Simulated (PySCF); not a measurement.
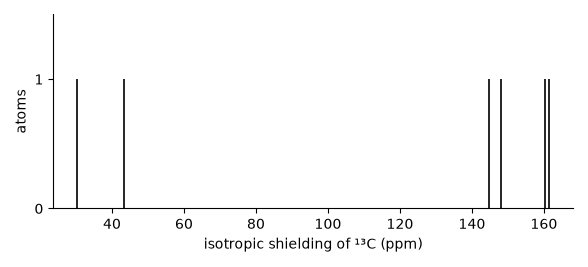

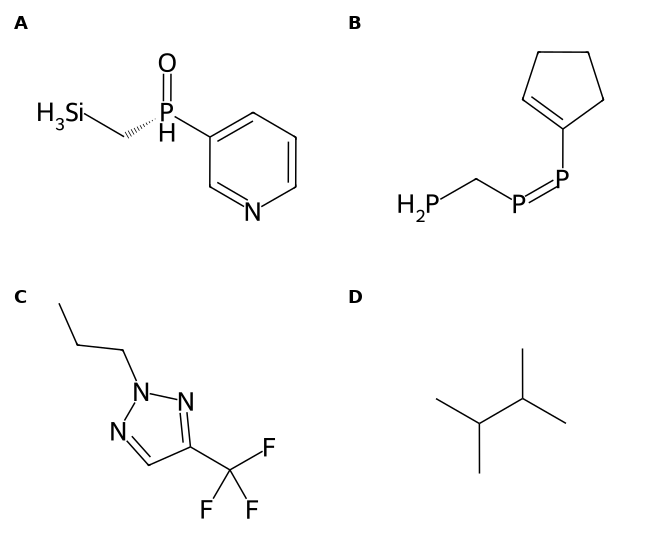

The sticks are computed shieldings of one of the molecules, for one fixed geometry (GFN2-xTB) with near-equal lines merged to their mean. Low shielding means a high chemical shift. Method: GIAO PBE0/pcSseg-1 NMR shielding, non-relativistic, gas phase (PySCF 2.14.0).

Question: Which molecule gives this pattern?

Answer: B, `PC/P=P\C1=CCCC1`. Its 6 C atoms give lines at 30.2, 43.2, 144.7, 148.2, 160.4, 161.5 ppm.

The geometry is semi-empirical. Around P, Si such bond lengths and angles can be off by a tenth of an ångström or more and by several degrees, and values that hang on the shape move with them.

Run times: 4 timed runs behind this (PBE0/pcSseg-1 NMR shielding; inputs of 20 atoms) took 64 s to 2.7 min of wall time each, on one thread (processor not recorded).
